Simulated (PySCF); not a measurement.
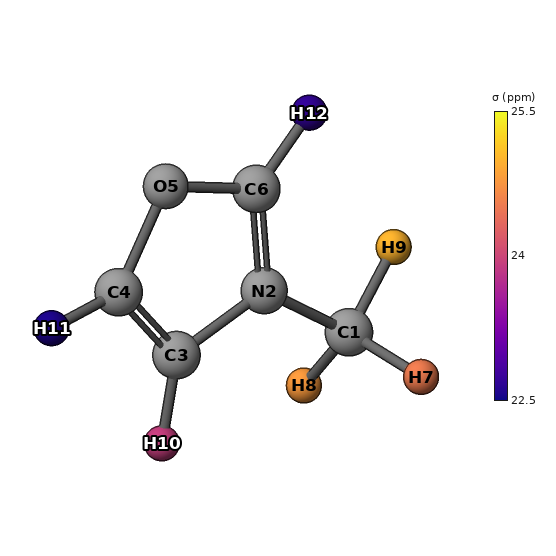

Atoms are coloured by their isotropic NMR shieldings (H only, the others grey). Charge +1, singlet. Geometry: a distorted geometry made from a computed GFN2-xTB structure, not a minimum. Method: GIAO PBE0/pcSseg-1 NMR shielding, non-relativistic, gas phase (PySCF 2.14.0).

Give the isotropic NMR shieldings of the H atoms atom by atom.

| atom | σ (ppm) |
| --- | --- |
| H7 | 24.53 |
| H8 | 24.79 |
| H9 | 25.00 |
| H10 | 23.92 |
| H11 | 22.59 |
| H12 | 22.70 |

The PBE0/pcSseg-1 NMR shielding run behind this (12 atoms in its input) needed 12 s of wall time on one thread (processor not recorded).
